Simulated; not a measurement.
BSiNH₇ClO₂: molecular dynamics (part 1 of 3)

The run: molecular dynamics of BSiNH₇ClO₂. Method and program: RKS PBE/def2-SVP.

It belongs to a series of runs on one base structure; here: dynamics from the highest image of the converged band. Figures and captions count atoms from 1; the log counts them from 0 in places.

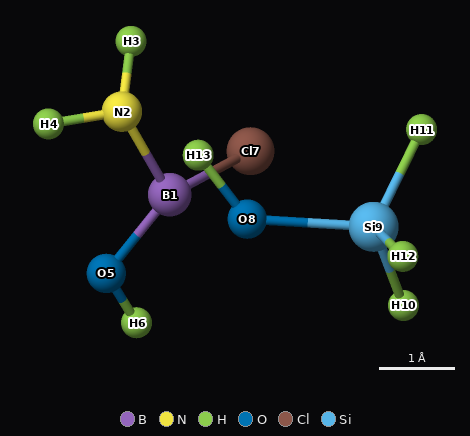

Figure 1. The input geometry (ball-and-stick view, seen at a tilt; atoms are numbered from 1 in the order of the input). Bond lengths as drawn: B–Cl 1.86 Å, B–N 1.54 Å, B–O 1.39 Å, H–N 1.02 to 1.03 Å, H–O 0.97 to 1.14 Å, H–Si 1.50 Å and O–Si 1.71 Å.

### The input
```yaml
crystal:
  periodic: [false, false, false]
  atoms:
    - { symbol: B, position_ang: [-0.140707, -0.021453, 0.442903] }
    - { symbol: "N", position_ang: [0.247883, 0.085427, 1.931902] }
    - { symbol: H, position_ang: [-0.335878, -0.454682, 2.578295] }
    - { symbol: H, position_ang: [1.238852, -0.117097, 2.108432] }
    - { symbol: O, position_ang: [0.936057, -0.290012, -0.39073] }
    - { symbol: H, position_ang: [0.659289, -0.409443, -1.314557] }
    - { symbol: Cl, position_ang: [-1.743302, -0.912766, 0.108943] }
    - { symbol: O, position_ang: [-0.529274, 1.633687, 0.455137] }
    - { symbol: Si, position_ang: [-1.972393, 2.406965, -0.035351] }
    - { symbol: H, position_ang: [-2.214255, 2.063203, -1.4732] }
    - { symbol: H, position_ang: [-3.142266, 2.015186, 0.820049] }
    - { symbol: H, position_ang: [-1.735526, 3.883245, 0.110761] }
    - { symbol: H, position_ang: [-0.180582, 1.379944, 1.508816] }
basis:
  gaussian: { orbitals: def2-SVP }
hamiltonian:
  xc: pbe
md:
  timestep: 0.5
  n_steps: 200
  ensemble: nve
  temperature: 100.0
  initial_velocities: maxwell_boltzmann
  seed: 11159
```

Launched with:
```bash
dft run input.yaml --threads 4 --pin off --max-ram 5120MiB --backend cpu --events-out ev --progress --plain --runs-dir out
```

### What the program printed
```
Engine: dft, x86_64-unknown-linux-gnu
Functional definition: PBE
  parameter kappa = 0.804
  parameter beta = 0.06672455060314922
  exchange = pbe_x(kappa = kappa, mu = beta*pi^2/3)
  correlation = pbe_c(beta = beta)
1409 factors; their error is unknown
mean field evaluation 1: about -26738.5844 eV, gradient 8.2e1 eV
mean field evaluation 2: about -26692.4522 eV, gradient 1.7e2 eV
mean field evaluation 4: about -26750.6775 eV, gradient 1.5e1 eV
mean field evaluation 8: about -26751.1056 eV, gradient 1.1e-1 eV
mean field evaluation 16: about -26751.0314 eV, gradient 6.0e-4 eV
mean field -26751.03141189 eV, -983.0822718868 hartree, gradient 5.3e-5 eV, S^2 0.000000; 0 other end points of the search recorded, 0 dependent functions left out
the calculation of the forces begins
reference -26751.03145108 eV, -983.0822733269 hartree; 33, 33 occupied and 94, 94 virtual orbitals, 1409 factors
md step     0: t =     0.00 fs  T =   100.0 K  F+E_penalty+E_count = -26751.03141189 eV  E_kin = 0.142186 eV  conserved = -26750.88922590 eV  (29 SCF iters)
these checks for a lower state are left out or cut short: starts, cluster_reference, orbital_swaps, neighbouring_geometries, increment
1409 factors; their error is unknown
mean field -26751.03037446 eV, -983.0822337617 hartree, gradient 1.3e-5 eV, S^2 0.000000; 0 other end points of the search recorded, 0 dependent functions left out
the calculation of the forces begins
reference -26751.03041366 eV, -983.0822352025 hartree; 33, 33 occupied and 94, 94 virtual orbitals, 1409 factors
md step     1: t =     0.50 fs  T =    99.3 K  F+E_penalty+E_count = -26751.03037446 eV  E_kin = 0.141160 eV  conserved = -26750.88921401 eV  (32 SCF iters)
[... from here on the SCF iterations and repeated set-up lines of each step are left out, up to the last step ...]
md step     2: t =     1.00 fs  T =    97.3 K  F+E_penalty+E_count = -26751.02758465 eV  E_kin = 0.138400 eV  conserved = -26750.88918495 eV  (32 SCF iters)
md step     3: t =     1.50 fs  T =    94.5 K  F+E_penalty+E_count = -26751.02349563 eV  E_kin = 0.134347 eV  conserved = -26750.88914869 eV  (32 SCF iters)
md step     4: t =     2.00 fs  T =    91.1 K  F+E_penalty+E_count = -26751.01868382 eV  E_kin = 0.129569 eV  conserved = -26750.88911460 eV  (32 SCF iters)
md step     5: t =     2.50 fs  T =    87.6 K  F+E_penalty+E_count = -26751.01368794 eV  E_kin = 0.124597 eV  conserved = -26750.88909119 eV  (32 SCF iters)
md step     6: t =     3.00 fs  T =    84.3 K  F+E_penalty+E_count = -26751.00888078 eV  E_kin = 0.119799 eV  conserved = -26750.88908169 eV  (32 SCF iters)
md step     7: t =     3.50 fs  T =    81.1 K  F+E_penalty+E_count = -26751.00441820 eV  E_kin = 0.115334 eV  conserved = -26750.88908408 eV  (32 SCF iters)
md step     8: t =     4.00 fs  T =    78.2 K  F+E_penalty+E_count = -26751.00027089 eV  E_kin = 0.111178 eV  conserved = -26750.88909298 eV  (32 SCF iters)
md step     9: t =     4.50 fs  T =    75.4 K  F+E_penalty+E_count = -26750.99631507 eV  E_kin = 0.107215 eV  conserved = -26750.88909987 eV  (32 SCF iters)
md step    10: t =     5.00 fs  T =    72.7 K  F+E_penalty+E_count = -26750.99245024 eV  E_kin = 0.103351 eV  conserved = -26750.88909963 eV  (32 SCF iters)
md step    11: t =     5.50 fs  T =    70.0 K  F+E_penalty+E_count = -26750.98868361 eV  E_kin = 0.099593 eV  conserved = -26750.88909045 eV  (32 SCF iters)
md step    12: t =     6.00 fs  T =    67.6 K  F+E_penalty+E_count = -26750.98515287 eV  E_kin = 0.096076 eV  conserved = -26750.88907697 eV  (32 SCF iters)
md step    13: t =     6.50 fs  T =    65.4 K  F+E_penalty+E_count = -26750.98206470 eV  E_kin = 0.092998 eV  conserved = -26750.88906621 eV  (32 SCF iters)
md step    14: t =     7.00 fs  T =    63.7 K  F+E_penalty+E_count = -26750.97958221 eV  E_kin = 0.090518 eV  conserved = -26750.88906471 eV  (32 SCF iters)
md step    15: t =     7.50 fs  T =    62.3 K  F+E_penalty+E_count = -26750.97771715 eV  E_kin = 0.088641 eV  conserved = -26750.88907642 eV  (32 SCF iters)
md step    16: t =     8.00 fs  T =    61.3 K  F+E_penalty+E_count = -26750.97628408 eV  E_kin = 0.087187 eV  conserved = -26750.88909711 eV  (32 SCF iters)
md step    17: t =     8.50 fs  T =    60.4 K  F+E_penalty+E_count = -26750.97496080 eV  E_kin = 0.085842 eV  conserved = -26750.88911847 eV  (32 SCF iters)
md step    18: t =     9.00 fs  T =    59.3 K  F+E_penalty+E_count = -26750.97342223 eV  E_kin = 0.084292 eV  conserved = -26750.88912976 eV  (30 SCF iters)
md step    19: t =     9.50 fs  T =    57.9 K  F+E_penalty+E_count = -26750.97149270 eV  E_kin = 0.082367 eV  conserved = -26750.88912582 eV  (32 SCF iters)
md step    20: t =    10.00 fs  T =    56.4 K  F+E_penalty+E_count = -26750.96923251 eV  E_kin = 0.080125 eV  conserved = -26750.88910750 eV  (32 SCF iters)
md step    21: t =    10.50 fs  T =    54.7 K  F+E_penalty+E_count = -26750.96692608 eV  E_kin = 0.077845 eV  conserved = -26750.88908152 eV  (33 SCF iters)
md step    22: t =    11.00 fs  T =    53.4 K  F+E_penalty+E_count = -26750.96497806 eV  E_kin = 0.075921 eV  conserved = -26750.88905751 eV  (25 SCF iters)
md step    23: t =    11.50 fs  T =    52.6 K  F+E_penalty+E_count = -26750.96376482 eV  E_kin = 0.074721 eV  conserved = -26750.88904383 eV  (24 SCF iters)
md step    24: t =    12.00 fs  T =    52.4 K  F+E_penalty+E_count = -26750.96350218 eV  E_kin = 0.074457 eV  conserved = -26750.88904493 eV  (24 SCF iters)
md step    25: t =    12.50 fs  T =    52.8 K  F+E_penalty+E_count = -26750.96417407 eV  E_kin = 0.075114 eV  conserved = -26750.88906026 eV  (24 SCF iters)
md step    26: t =    13.00 fs  T =    53.8 K  F+E_penalty+E_count = -26750.96554027 eV  E_kin = 0.076456 eV  conserved = -26750.88908442 eV  (32 SCF iters)
md step    27: t =    13.50 fs  T =    54.9 K  F+E_penalty+E_count = -26750.96721690 eV  E_kin = 0.078106 eV  conserved = -26750.88911041 eV  (33 SCF iters)
md step    28: t =    14.00 fs  T =    56.0 K  F+E_penalty+E_count = -26750.96879479 eV  E_kin = 0.079665 eV  conserved = -26750.88912954 eV  (33 SCF iters)
md step    29: t =    14.50 fs  T =    56.8 K  F+E_penalty+E_count = -26750.96996644 eV  E_kin = 0.080829 eV  conserved = -26750.88913731 eV  (32 SCF iters)
md step    30: t =    15.00 fs  T =    57.3 K  F+E_penalty+E_count = -26750.97060825 eV  E_kin = 0.081476 eV  conserved = -26750.88913205 eV  (32 SCF iters)
md step    31: t =    15.50 fs  T =    57.4 K  F+E_penalty+E_count = -26750.97079953 eV  E_kin = 0.081682 eV  conserved = -26750.88911760 eV  (32 SCF iters)
md step    32: t =    16.00 fs  T =    57.4 K  F+E_penalty+E_count = -26750.97076183 eV  E_kin = 0.081661 eV  conserved = -26750.88910123 eV  (32 SCF iters)
md step    33: t =    16.50 fs  T =    57.4 K  F+E_penalty+E_count = -26750.97074679 eV  E_kin = 0.081656 eV  conserved = -26750.88909108 eV  (32 SCF iters)
md step    34: t =    17.00 fs  T =    57.6 K  F+E_penalty+E_count = -26750.97091923 eV  E_kin = 0.081830 eV  conserved = -26750.88908956 eV  (32 SCF iters)
md step    35: t =    17.50 fs  T =    57.8 K  F+E_penalty+E_count = -26750.97130224 eV  E_kin = 0.082206 eV  conserved = -26750.88909592 eV  (32 SCF iters)
md step    36: t =    18.00 fs  T =    58.2 K  F+E_penalty+E_count = -26750.97179742 eV  E_kin = 0.082693 eV  conserved = -26750.88910432 eV  (32 SCF iters)
md step    37: t =    18.50 fs  T =    58.5 K  F+E_penalty+E_count = -26750.97227383 eV  E_kin = 0.083166 eV  conserved = -26750.88910826 eV  (32 SCF iters)
md step    38: t =    19.00 fs  T =    58.8 K  F+E_penalty+E_count = -26750.97266725 eV  E_kin = 0.083563 eV  conserved = -26750.88910419 eV  (30 SCF iters)
md step    39: t =    19.50 fs  T =    59.0 K  F+E_penalty+E_count = -26750.97303671 eV  E_kin = 0.083943 eV  conserved = -26750.88909358 eV  (32 SCF iters)
md step    40: t =    20.00 fs  T =    59.4 K  F+E_penalty+E_count = -26750.97355024 eV  E_kin = 0.084471 eV  conserved = -26750.88907958 eV  (32 SCF iters)
md step    41: t =    20.50 fs  T =    60.0 K  F+E_penalty+E_count = -26750.97442313 eV  E_kin = 0.085355 eV  conserved = -26750.88906812 eV  (32 SCF iters)
md step    42: t =    21.00 fs  T =    61.0 K  F+E_penalty+E_count = -26750.97583424 eV  E_kin = 0.086771 eV  conserved = -26750.88906283 eV  (32 SCF iters)
md step    43: t =    21.50 fs  T =    62.5 K  F+E_penalty+E_count = -26750.97786846 eV  E_kin = 0.088804 eV  conserved = -26750.88906458 eV  (32 SCF iters)
md step    44: t =    22.00 fs  T =    64.3 K  F+E_penalty+E_count = -26750.98050122 eV  E_kin = 0.091431 eV  conserved = -26750.88906989 eV  (32 SCF iters)
md step    45: t =    22.50 fs  T =    66.5 K  F+E_penalty+E_count = -26750.98363683 eV  E_kin = 0.094560 eV  conserved = -26750.88907704 eV  (32 SCF iters)
md step    46: t =    23.00 fs  T =    69.0 K  F+E_penalty+E_count = -26750.98716908 eV  E_kin = 0.098090 eV  conserved = -26750.88907928 eV  (32 SCF iters)
md step    47: t =    23.50 fs  T =    71.7 K  F+E_penalty+E_count = -26750.99107249 eV  E_kin = 0.102000 eV  conserved = -26750.88907221 eV  (32 SCF iters)
md step    48: t =    24.00 fs  T =    74.8 K  F+E_penalty+E_count = -26750.99547762 eV  E_kin = 0.106426 eV  conserved = -26750.88905156 eV  (32 SCF iters)
md step    49: t =    24.50 fs  T =    78.6 K  F+E_penalty+E_count = -26751.00072238 eV  E_kin = 0.111704 eV  conserved = -26750.88901838 eV  (32 SCF iters)
md step    50: t =    25.00 fs  T =    83.2 K  F+E_penalty+E_count = -26751.00734511 eV  E_kin = 0.118368 eV  conserved = -26750.88897715 eV  (32 SCF iters)
md step    51: t =    25.50 fs  T =    89.4 K  F+E_penalty+E_count = -26751.01602031 eV  E_kin = 0.127086 eV  conserved = -26750.88893411 eV  (31 SCF iters)
md step    52: t =    26.00 fs  T =    97.4 K  F+E_penalty+E_count = -26751.02745454 eV  E_kin = 0.138557 eV  conserved = -26750.88889758 eV  (31 SCF iters)
md step    53: t =    26.50 fs  T =   107.9 K  F+E_penalty+E_count = -26751.04226928 eV  E_kin = 0.153395 eV  conserved = -26750.88887390 eV  (31 SCF iters)
md step    54: t =    27.00 fs  T =   121.0 K  F+E_penalty+E_count = -26751.06091275 eV  E_kin = 0.172045 eV  conserved = -26750.88886751 eV  (31 SCF iters)
md step    55: t =    27.50 fs  T =   136.9 K  F+E_penalty+E_count = -26751.08360589 eV  E_kin = 0.194723 eV  conserved = -26750.88888254 eV  (31 SCF iters)
md step    56: t =    28.00 fs  T =   155.7 K  F+E_penalty+E_count = -26751.11029827 eV  E_kin = 0.221373 eV  conserved = -26750.88892574 eV  (31 SCF iters)
md step    57: t =    28.50 fs  T =   176.9 K  F+E_penalty+E_count = -26751.14059244 eV  E_kin = 0.251585 eV  conserved = -26750.88900754 eV  (30 SCF iters)
md step    58: t =    29.00 fs  T =   200.1 K  F+E_penalty+E_count = -26751.17362615 eV  E_kin = 0.284489 eV  conserved = -26750.88913671 eV  (31 SCF iters)
md step    59: t =    29.50 fs  T =   224.1 K  F+E_penalty+E_count = -26751.20798661 eV  E_kin = 0.318679 eV  conserved = -26750.88930731 eV  (31 SCF iters)
md step    60: t =    30.00 fs  T =   247.8 K  F+E_penalty+E_count = -26751.24184127 eV  E_kin = 0.352361 eV  conserved = -26750.88947987 eV  (31 SCF iters)
md step    61: t =    30.50 fs  T =   270.0 K  F+E_penalty+E_count = -26751.27353005 eV  E_kin = 0.383956 eV  conserved = -26750.88957387 eV  (30 SCF iters)
md step    62: t =    31.00 fs  T =   290.6 K  F+E_penalty+E_count = -26751.30269545 eV  E_kin = 0.413201 eV  conserved = -26750.88949423 eV  (30 SCF iters)
md step    63: t =    31.50 fs  T =   311.1 K  F+E_penalty+E_count = -26751.33149121 eV  E_kin = 0.442275 eV  conserved = -26750.88921581 eV  (30 SCF iters)
md step    64: t =    32.00 fs  T =   334.6 K  F+E_penalty+E_count = -26751.36466996 eV  E_kin = 0.475789 eV  conserved = -26750.88888077 eV  (30 SCF iters)
md step    65: t =    32.50 fs  T =   364.7 K  F+E_penalty+E_count = -26751.40734978 eV  E_kin = 0.518581 eV  conserved = -26750.88876838 eV  (31 SCF iters)
md step    66: t =    33.00 fs  T =   402.3 K  F+E_penalty+E_count = -26751.46103331 eV  E_kin = 0.571947 eV  conserved = -26750.88908657 eV  (30 SCF iters)
md step    67: t =    33.50 fs  T =   443.9 K  F+E_penalty+E_count = -26751.52086452 eV  E_kin = 0.631115 eV  conserved = -26750.88974997 eV  (30 SCF iters)
md step    68: t =    34.00 fs  T =   482.9 K  F+E_penalty+E_count = -26751.57704206 eV  E_kin = 0.686621 eV  conserved = -26750.89042112 eV  (30 SCF iters)
md step    69: t =    34.50 fs  T =   512.7 K  F+E_penalty+E_count = -26751.61973029 eV  E_kin = 0.728950 eV  conserved = -26750.89078076 eV  (30 SCF iters)
md step    70: t =    35.00 fs  T =   529.6 K  F+E_penalty+E_count = -26751.64372819 eV  E_kin = 0.752997 eV  conserved = -26750.89073114 eV  (30 SCF iters)
md step    71: t =    35.50 fs  T =   534.2 K  F+E_penalty+E_count = -26751.64999795 eV  E_kin = 0.759616 eV  conserved = -26750.89038151 eV  (31 SCF iters)
md step    72: t =    36.00 fs  T =   530.5 K  F+E_penalty+E_count = -26751.64414267 eV  E_kin = 0.754228 eV  conserved = -26750.88991460 eV  (30 SCF iters)
md step    73: t =    36.50 fs  T =   523.4 K  F+E_penalty+E_count = -26751.63367028 eV  E_kin = 0.744186 eV  conserved = -26750.88948449 eV  (31 SCF iters)
md step    74: t =    37.00 fs  T =   517.9 K  F+E_penalty+E_count = -26751.62559804 eV  E_kin = 0.736416 eV  conserved = -26750.88918155 eV  (31 SCF iters)
md step    75: t =    37.50 fs  T =   517.6 K  F+E_penalty+E_count = -26751.62496012 eV  E_kin = 0.735912 eV  conserved = -26750.88904769 eV  (31 SCF iters)
md step    76: t =    38.00 fs  T =   523.9 K  F+E_penalty+E_count = -26751.63407736 eV  E_kin = 0.744980 eV  conserved = -26750.88909704 eV  (30 SCF iters)
md step    77: t =    38.50 fs  T =   536.6 K  F+E_penalty+E_count = -26751.65229297 eV  E_kin = 0.762965 eV  conserved = -26750.88932834 eV  (30 SCF iters)
md step    78: t =    39.00 fs  T =   553.0 K  F+E_penalty+E_count = -26751.67599635 eV  E_kin = 0.786272 eV  conserved = -26750.88972420 eV  (31 SCF iters)
md step    79: t =    39.50 fs  T =   568.8 K  F+E_penalty+E_count = -26751.69897814 eV  E_kin = 0.808750 eV  conserved = -26750.89022800 eV  (31 SCF iters)
md step    80: t =    40.00 fs  T =   578.6 K  F+E_penalty+E_count = -26751.71342033 eV  E_kin = 0.822700 eV  conserved = -26750.89072069 eV  (31 SCF iters)
md step    81: t =    40.50 fs  T =   577.3 K  F+E_penalty+E_count = -26751.71188799 eV  E_kin = 0.820882 eV  conserved = -26750.89100580 eV  (31 SCF iters)
md step    82: t =    41.00 fs  T =   562.3 K  F+E_penalty+E_count = -26751.69040572 eV  E_kin = 0.799542 eV  conserved = -26750.89086422 eV  (31 SCF iters)
md step    83: t =    41.50 fs  T =   535.5 K  F+E_penalty+E_count = -26751.65167667 eV  E_kin = 0.761466 eV  conserved = -26750.89021024 eV  (31 SCF iters)
md step    84: t =    42.00 fs  T =   504.1 K  F+E_penalty+E_count = -26751.60608532 eV  E_kin = 0.716809 eV  conserved = -26750.88927608 eV  (31 SCF iters)
md step    85: t =    42.50 fs  T =   477.8 K  F+E_penalty+E_count = -26751.56795271 eV  E_kin = 0.679362 eV  conserved = -26750.88859053 eV  (30 SCF iters)
md step    86: t =    43.00 fs  T =   463.5 K  F+E_penalty+E_count = -26751.54767450 eV  E_kin = 0.659076 eV  conserved = -26750.88859831 eV  (30 SCF iters)
md step    87: t =    43.50 fs  T =   461.4 K  F+E_penalty+E_count = -26751.54524929 eV  E_kin = 0.655999 eV  conserved = -26750.88924982 eV  (30 SCF iters)
md step    88: t =    44.00 fs  T =   464.8 K  F+E_penalty+E_count = -26751.55093144 eV  E_kin = 0.660876 eV  conserved = -26750.89005525 eV  (30 SCF iters)
md step    89: t =    44.50 fs  T =   465.4 K  F+E_penalty+E_count = -26751.55230731 eV  E_kin = 0.661775 eV  conserved = -26750.89053279 eV  (31 SCF iters)
md step    90: t =    45.00 fs  T =   457.9 K  F+E_penalty+E_count = -26751.54155378 eV  E_kin = 0.651031 eV  conserved = -26750.89052277 eV  (31 SCF iters)
```

Timing: the PBE/def2-SVP dynamics run behind this (13 atoms in its input) took 2.6 min of wall time on 4 threads of Intel Xeon 6975P-C (Granite Rapids), with a peak memory of 0.19 GiB. The host was shared, so the time is rough. The program was a development build.
